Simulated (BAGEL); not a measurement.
# ZnHBrO (SMILES [OH][Zn][Br]): HF/6-31G(d) (density fitting with qzvpp-jkfit, spherical functions)

Aim: the vertical ionisation energy of ZnHBrO at HF/6-31G* (density fitting with qzvpp-jkfit, spherical functions), from 2 runs. 

Program for the calculation: BAGEL 1.2.2.

14 further runs of the same task are left out: 4 that didn't finish, 10 set aside as unsound or not needed. Runs told in other sessions of the task aren't counted.

### Step 1. Starting point

ZnHBrO: 4 atoms, total charge 0, spin state singlet. As SMILES, `[OH][Zn][Br]`. The coordinates come from a PBE0-D4/def2-TZVP relaxation.

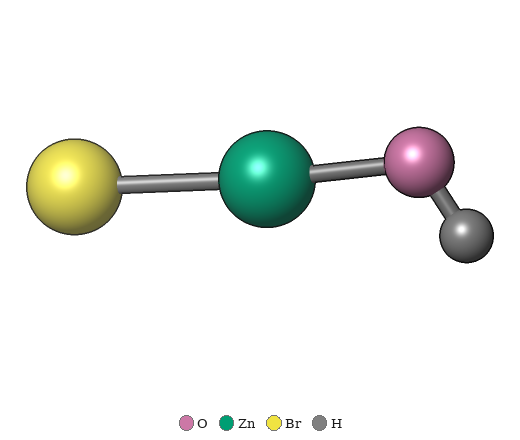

The structure, seen from a chosen angle (oxygen pink, zinc teal, bromine yellow, hydrogen grey).

### Step 2. A single-point energy at HF/6-31G(d) (density fitting with qzvpp-jkfit, spherical functions)

input.json reads:

```json
{ "bagel": [

{
  "title": "molecule",
  "basis": "6-31gs.json",
  "df_basis": "qzvpp-jkfit",
  "angstrom": true,
  "geometry": [
    { "atom": "O", "xyz": [      -0.886200,       0.916800,      -0.375300 ] },
    { "atom": "Zn", "xyz": [       0.386000,      -0.140400,       0.252000 ] },
    { "atom": "Br", "xyz": [       2.029000,      -1.354300,       1.122800 ] },
    { "atom": "H", "xyz": [      -1.473300,       0.517500,      -1.019800 ] }
  ]
},

{
  "title": "hf"
},

{
  "title": "print",
  "file": "orbitals.molden",
  "orbitals": true
}

]}
```

The basis set 6-31G* is read from a file made from the Basis Set Exchange's data (not shown).

Command:

```sh
BAGEL_NUM_THREADS=1 BAGEL input.json > input.out
```

Output:

```text
* using 1 threads per process

  ===============================================================
  ===============================================================

  *** Geometry ***

  { "atom" : "O", "xyz" : [     -1.674675,      1.732501,     -0.709214 ] },
  { "atom" : "Zn", "xyz" : [      0.729434,     -0.265318,      0.476211 ] },
  { "atom" : "Br", "xyz" : [      3.834254,     -2.559256,      2.121784 ] },
  { "atom" : "H", "xyz" : [     -2.784134,      0.977933,     -1.927143 ] },

  Number of auxiliary basis functions:      625

  Since a DF basis is specified, we compute 2- and 3-index integrals:
    o Being stored without compression. Storage requirement is 0.034 GB

  Number of basis functions:       82
  Number of electrons      :       74

    * METHOD: MOLECULE                             0.46

  *** RHF ***

  === Nuclear Repulsion ===
   374.4451563970

      * DIIS with orbital gradients will be used.

  === RHF iteration (6-31gs.json) ===
      0      -4424.92285945          0.01897347           0.12
      1      -4425.01105018          0.01477730           0.13
      2      -4425.11252200          0.00098311           0.14
      3      -4425.11332978          0.00039342           0.12
      4      -4425.11343809          0.00011818           0.12
      5      -4425.11345231          0.00003800           0.13
      6      -4425.11345406          0.00001783           0.12
      7      -4425.11345438          0.00000367           0.12
      8      -4425.11345440          0.00000108           0.13
      9      -4425.11345440          0.00000048           0.13
     10      -4425.11345440          0.00000023           0.12
     11      -4425.11345440          0.00000009           0.13
     12      -4425.11345440          0.00000003           0.13
     13      -4425.11345440          0.00000001           0.17
     14      -4425.11345440          0.00000000           0.13
    * SCF iteration converged.

    * Permanent dipole moment:
           (    0.541994,     0.257281,     0.550487) a.u.

    * METHOD: HF                                   2.25

    * METHOD: PRINT                                0.01

  ===============================================================
```

Wall time 3.3 s (1 thread of Intel Xeon 6975P-C (Granite Rapids), shared host); peak memory 0.16 GiB.

### Step 3. The doublet cation

hf.json reads:

```json
{ "bagel": [

{
  "title": "molecule",
  "basis": "6-31gs.json",
  "df_basis": "qzvpp-jkfit",
  "angstrom": true,
  "geometry": [
    { "atom": "O", "xyz": [   -0.886200,    0.916800,   -0.375300 ] },
    { "atom": "Zn", "xyz": [    0.386000,   -0.140400,    0.252000 ] },
    { "atom": "Br", "xyz": [    2.029000,   -1.354300,    1.122800 ] },
    { "atom": "H", "xyz": [   -1.473300,    0.517500,   -1.019800 ] }
  ]
},
{ "title": "uhf", "charge": 1, "nopen": 1 },
{ "title": "print", "file": "orbitals.molden", "orbitals": true }

]}
```

The basis set 6-31G* is read from a file made from the Basis Set Exchange's data (not shown).

Command:

```sh
BAGEL_NUM_THREADS=1 BAGEL hf.json > hf.out
```

Output:

```text
* using 1 threads per process

  ===============================================================
  ===============================================================

  *** Geometry ***

  { "atom" : "O", "xyz" : [     -1.674675,      1.732501,     -0.709214 ] },
  { "atom" : "Zn", "xyz" : [      0.729434,     -0.265318,      0.476211 ] },
  { "atom" : "Br", "xyz" : [      3.834254,     -2.559256,      2.121784 ] },
  { "atom" : "H", "xyz" : [     -2.784134,      0.977933,     -1.927143 ] },

  Number of auxiliary basis functions:      625

  Since a DF basis is specified, we compute 2- and 3-index integrals:
    o Being stored without compression. Storage requirement is 0.034 GB

  Number of basis functions:       82
  Number of electrons      :       74

    * METHOD: MOLECULE                             0.36

  *** Open-shell HF ***

  === Nuclear Repulsion ===
   374.4451563970

      * DIIS with orbital gradients will be used.

  === UHF iteration (6-31gs.json) ===
      0      -4424.52145246          0.03953843           0.32
      1      -4424.38534909          0.05226502           0.32
      2      -4424.43288415          0.04859240           0.31
      3      -4424.72956102          0.00461102           0.27
      4      -4424.73658761          0.00229551           0.27
      5      -4424.74055334          0.00141657           0.26
      6      -4424.74279244          0.00079122           0.28
      7      -4424.74406942          0.00059318           0.24
      8      -4424.74406697          0.00060574           0.27
      9      -4424.74427569          0.00007233           0.23
     10      -4424.74429141          0.00003600           0.26
     11      -4424.74429951          0.00000542           0.35
     12      -4424.74430213          0.00000229           0.35
     13      -4424.74430407          0.00000210           0.27
     14      -4424.74430584          0.00000157           0.26
     15      -4424.74430697          0.00000068           0.30
     16      -4424.74430716          0.00000026           0.29
     17      -4424.74430721          0.00000014           0.29
     18      -4424.74430722          0.00000008           0.25
     19      -4424.74430722          0.00000003           0.29
     20      -4424.74430722          0.00000001           0.32
    * SCF iteration converged.

    * S^2 (UHF) is 0.7567

    * Permanent dipole moment:
           (   -0.729134,     1.207171,    -0.118911) a.u.

    * METHOD: UHF                                  6.39

    * METHOD: PRINT                                0.01

  ===============================================================
```

It took 7.2 s on 1 thread of Intel Xeon 6975P-C (Granite Rapids), shared host; peak memory 0.16 GiB.

### Step 4. Summary of results

At HF/6-31G* (density fitting with qzvpp-jkfit, spherical functions):

| quantity | value |
| --- | --- |
| singlet ZnHBrO: total energy | -4425.11345 Eh |
| singlet ZnHBrO: dipole moment | 2.07 D |
| singlet ZnHBrO: HOMO energy | -11.31 eV |
| singlet ZnHBrO: LUMO energy | 1.39 eV |
| singlet ZnHBrO: HOMO–LUMO gap | 12.70 eV |
| doublet cation: total energy | -4424.74431 Eh |
| doublet cation: ⟨S²⟩ | 0.757 |
| vertical ionisation energy (to the doublet cation) | 10.045 eV |

The vertical ionisation energy comes to 10.05 eV (969 kJ/mol). −ε(HOMO) before ionisation, 11.31 eV, is 1.27 eV above this ionisation energy.
